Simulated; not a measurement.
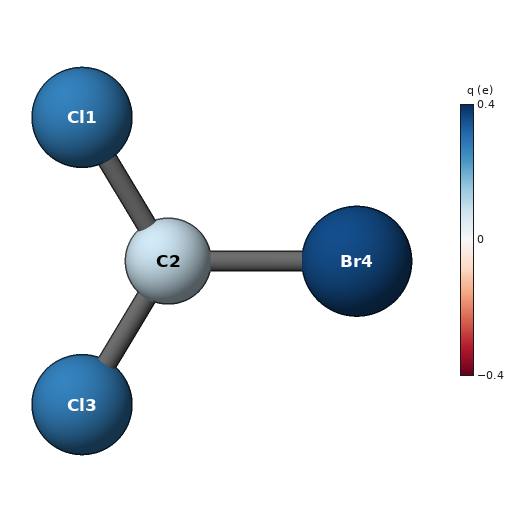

Atoms are coloured by their Mulliken charges. State: charge +1, singlet. The computed structure is the end point of a PBE0-D4/def2-TZVP optimisation. No frequency run is at hand to confirm it as a minimum. Method: RKS PBE0-D4/def2-TZVP.

List the Mulliken charges.

```tsv
atom	value (e)
Cl1	0.28
C2	0.09
Cl3	0.28
Br4	0.36
```

Mulliken values depend strongly on the basis set and can even reverse the polarity of a bond.

The PBE0-D4/def2-TZVP relaxation behind this (4 atoms in its input) took 22 s of wall time on 2 threads of Arm Neoverse V2. The host was shared, so the time is rough. The program was a development build.
